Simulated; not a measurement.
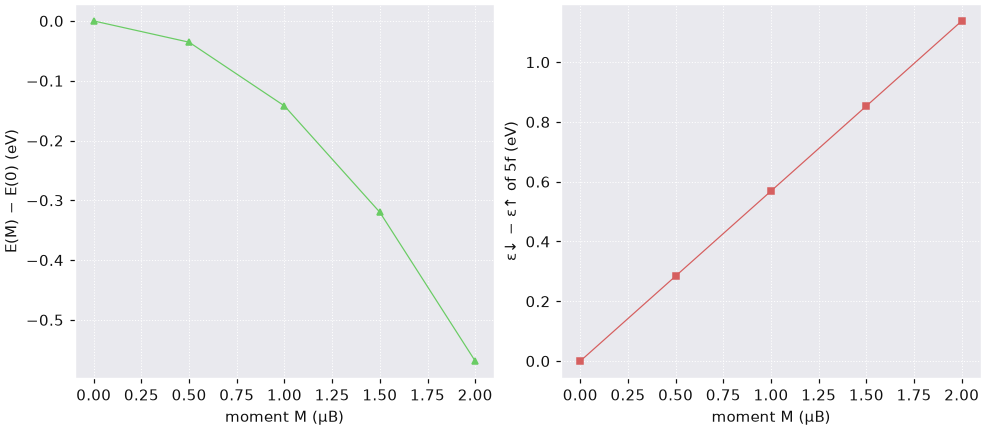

For Fm in [Rn] 5f12 7s2, the spin moment of the 5f shell is fixed at a series of values. Method: scalar-relativistic Kohn-Sham, PBE, spin-polarised, spherical densities, point nucleus; computed with the in-house radial solver. The plot shows the energy and the exchange splitting.

> Describe both curves.

The energy falls with the moment, to −0.569 eV at M = 2 μB, the largest moment run, in line with Hund's first rule (at fractional spins the functional's fractional-spin error adds to the fall). A fit E = −I M²/4 gives an exchange integral I of about 0.57 eV, and the exchange splitting grows nearly in proportion to M, to 1.14 eV (0.57 eV per μB).

Timing: 5 timed runs behind this needed 0.41 to 0.55 s of wall time each (median 0.44 s), on one thread (processor not recorded).
